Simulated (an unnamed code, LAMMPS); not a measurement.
# Amorphous poly(p-phenylene) (as short chains C26H22) at 500 K (144 atoms): cost and accuracy of settings, part 3 of 3

Aim: see how far forces, energy, pressure and gap of amorphous poly(p-phenylene) (as short chains C26H22) at 500 K (144 atoms) move when the settings change, and what each change costs. A setting counts as converged where the r.m.s. difference of forces stays under 1 % of the r.m.s. force.

unnamed code; Kohn-Sham DFT, PBE+D3(BJ), PAW (set soft_2), plane waves.

The cell: 78 C and 66 H. The network of contacts between molecules at the start is that of the classical potential that made the cell. The density was typed from a rule of thumb and may lie off the real one at this temperature. Only the Γ point is sampled, in a cell whose shortest periodic width is 12 Å.

So far. Step 7 (Cutoff 500 eV): Forces differ from the reference by 3.8 meV/Å r.m.s., 0.34 % of their size, within a tolerance of 1 %; the energy by -2.5 meV/atom. Step 8 (Another setting: scf.mixing.preconditioner = "resta"): Forces differ from the reference by 0 meV/Å r.m.s., 0 % of their size. The change had no effect here: energy, forces and cycles are those of the reference.

### 10. What the reference run shows (continued)

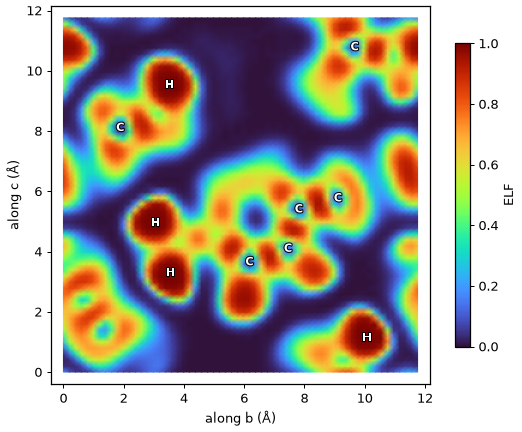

ELF in the bc plane at fractional x = 0.302, with atoms of C and H within 0.2 Å of it. It is the smooth field of the valence electrons, not physical close to the nuclei. The map starts off the cell's origin, so that atoms lie inside it.

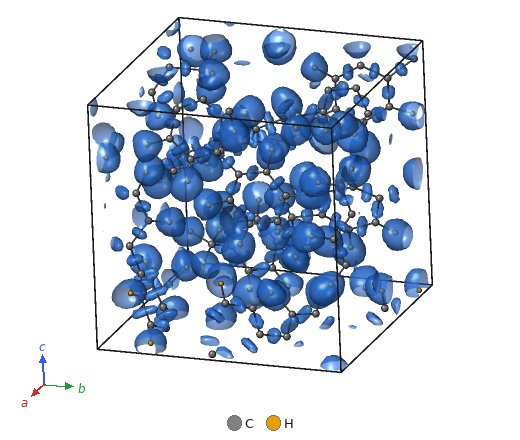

Surface of ELF = 0.85. Bonds to atoms that aren't drawn are left out.

Mean Löwdin charges: C -0.10, H +0.19 e (they miss 1.2 % of the electrons, so they add up to more than the cell's charge). The largest share in the top eV of filled states is C p (96 % of the projected weight), and in the lowest eV of empty states C p (95 % of the projected weight).

### 11. Distances and neighbours

Bonds and neighbours are counted at the geometry of the runs.

Density 1.03 g/cm³, 11.28 Å³ an atom.

g(r), total and by pair (bins of 0.2 Å):

```tsv
r (Å)	total	C-C	C-H	H-H
1.00	1.99	0.00	4.00	0.00
1.20	1.48	0.00	2.96	0.00
1.40	2.75	9.35	0.00	0.00
1.60	0.17	0.09	0.00	0.67
1.80	0.22	0.00	0.00	1.03
2.00	0.51	0.00	0.84	0.44
2.20	1.26	0.04	2.26	0.60
2.40	1.46	3.89	0.08	1.33
2.60	0.82	0.49	0.83	1.27
2.80	0.93	0.93	0.84	1.13
3.00	0.66	0.29	0.79	0.86
3.20	0.62	0.13	0.73	1.05
3.40	1.06	0.14	1.70	0.82
3.60	0.81	0.82	0.73	0.99
3.80	1.06	0.92	1.22	0.84
4.00	1.01	0.69	1.27	0.87
4.20	1.03	1.09	0.99	1.05
4.40	1.01	0.88	0.99	1.23
4.60	0.95	0.75	1.05	1.00
4.80	1.10	1.04	1.12	1.14
5.00	1.15	1.18	1.10	1.22
5.20	0.97	1.08	0.98	0.77
5.40	0.90	0.84	0.94	0.88
5.60	0.99	0.92	1.02	0.99
5.80	1.01	1.10	1.00	0.90
```

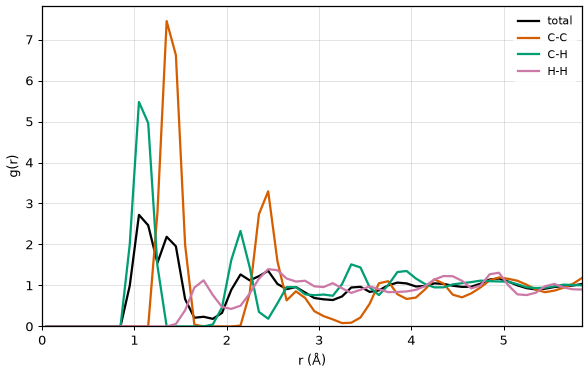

Pair distribution functions, lightly smoothed.

Bonds by pair of elements; cutoffs follow the first minimum of g(r), held within bounds set by covalent radii, and pairs that aren't listed don't count as bonded:

```tsv
pair A-B	cutoff (Å)	bonds	mean length (Å)	spread (Å)	shortest (Å)	B about A	A about B
C-C	1.85	87	1.40	0.04	1.33	2.23	2.23
C-H	1.34	66	1.09	0.033	1.02	0.846	1
```

How many atoms have how many bonded neighbours:

```tsv
element	mean	1	3	4
C	3.08	0	72	6
H	1	66	0	0
```

Rings of the network by King's shortest-path rule, up to 12 atoms, one path for each pair of neighbours; H, halogens, alkali and alkaline-earth atoms are left out, and the last column divides by all other atoms, bonded or not:

```tsv
ring size (atoms)	rings	per network atom
6	12	0.154
```

With the cutoffs above, 92 % of C atoms have 3 and all H atoms have 1 bonded neighbour. All rings counted have 6 atoms.

The surroundings of C121, which bears the longest force, nearest first, numbered as they follow in the input and with coordinates relative to it.

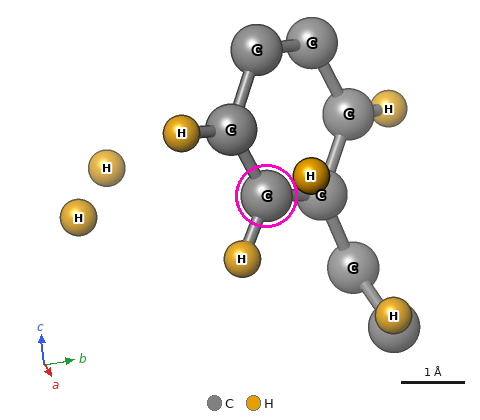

The atoms of the table, within 3.4 Å (arrows a, b, c point along x, y, z); some may hide others; the central atom is ringed.

```tsv
atom	x	y	z	distance (Å)	bonds	Löwdin charge (e)	Fx	Fy	Fz (eV/Å)
C121	0.00	0.00	0.00	0.00	3	-0.12	1.61	-1.92	-3.71
H141	0.51	-0.56	-0.82	1.12	1	0.18	-0.18	0.36	0.36
C120	0.12	-0.49	1.24	1.33	3	-0.15	-0.73	0.63	2.18
C116	-0.82	1.01	-0.40	1.36	3	0.04	-2.04	1.97	1.45
H140	0.63	-1.37	1.47	2.11	1	0.20	1.19	-1.29	0.15
C119	-0.57	0.15	2.26	2.34	3	0.07	0.39	0.08	-0.65
C117	-1.55	1.68	0.62	2.36	3	-0.15	1.27	-2.73	1.25
C113	-1.01	1.43	-1.76	2.48	3	0.04	-0.36	-0.18	-0.90
C118	-1.44	1.18	1.94	2.69	3	-0.16	0.79	0.09	-1.32
H136	1.04	1.69	-1.94	2.78	1	0.20	0.73	0.13	0.27
C114	0.11	1.82	-2.46	3.06	3	-0.13	1.80	-0.81	0.94
H124	-1.15	-2.87	-0.30	3.11	1	0.20	0.59	-0.12	-1.25
H85	3.00	0.29	1.27	3.27	1	0.20	-0.79	-0.56	-0.09
H138	-2.21	2.43	0.39	3.31	1	0.20	-1.48	1.76	-0.58
H125	-2.59	-2.12	-0.05	3.35	1	0.22	-0.98	0.93	0.96
```

The column of bonds counts only the pairs C-C within 1.85 Å, C-H within 1.34 Å; other neighbours, such as metal atoms beside each other in a compound, aren't counted, and periodic images can show an atom twice.

### 12. What came out

| Property | Result |
| --- | --- |
| free energy per atom | -143.2295 eV/atom |
| pressure | 3.156 GPa |
| r.m.s. force component | 1.123 eV/Å |
| gap (highest filled to lowest empty level) | 3.002 eV |
| wall time of the 6 DFT runs | 4.4 min |

What this shows: Tightening the reference moves its forces by 0.34 % with a cutoff of 500 eV, within the tolerance. No finished run tests a denser k-mesh on its own, so convergence there is open. Scf.mixing.preconditioner = "resta" had no effect here: forces stay within 0.002 meV/Å and the energy within 0.002 meV/atom. Among the changes of functional, dispersion, potentials or spin set against this reference, r2SCAN+rVV10 (500 eV) moves the forces most, by 93 meV/Å r.m.s. (8.3 %).

The highest filled and lowest empty levels differ by 3.00 eV (at Γ alone); a semilocal functional tends to put such gaps too low. It is the spacing of short capped chains, not of the long polymer. In a disordered cell it changes from sample to sample, and tail or defect levels can set it. With the cutoffs above, 92 % of C atoms have 3 and all H atoms have 1 bonded neighbour.

Caveats: The force components of 1.1 eV/Å r.m.s. come partly from thermal motion and partly from the difference between the classical potential and DFT, above all in bond lengths inside molecules. The pressure of 3.2 GPa is that of one thermal frame, in which the classical model's bond lengths enter as well as the volume, without the kinetic term and with the strain of bonds inside molecules.

Measured cost of this study's runs, whether or not they are used above (H11C13, 144 atoms), on shared hosts:

| program | run | level | k-mesh | cutoff | hardware | runs | wall time |
| --- | --- | --- | --- | --- | --- | --- | --- |
| unnamed code | SCF and DOS | PBE+D3(BJ) | 1×1×1 | 420 eV | 4 threads of Arm Neoverse V2 | 2 | 18 to 19 s each |
| unnamed code | SCF and DOS | RPBE+D3(BJ) | 1×1×1 | 420 eV | 4 threads of Arm Neoverse V2 | 1 | 18 s |
| unnamed code | SCF and DOS | r2SCAN+rVV10 | 1×1×1 | 500 eV | 4 threads of Arm Neoverse V2 | 1 | 2.2 min |
| unnamed code | SCF and DOS | PBE+D3(BJ) | 1×1×1 | 820 eV | 4 threads of Arm Neoverse V2 | 1 | 54 s |
| unnamed code | SCF and DOS | PBE+D3(BJ) | 1×1×1 | 500 eV | 4 threads of Arm Neoverse V2 | 1 | 23 s |

[Logs are printed without paths, hosts, clocks, repeated set-up lines and the standing remarks that a program may print on its own settings, such as how far it seeks lower states.]

[Hosts, paths, dates, database ids (printed as entryN), source tags and the programs' standing remarks are cut or masked in the printed files.]
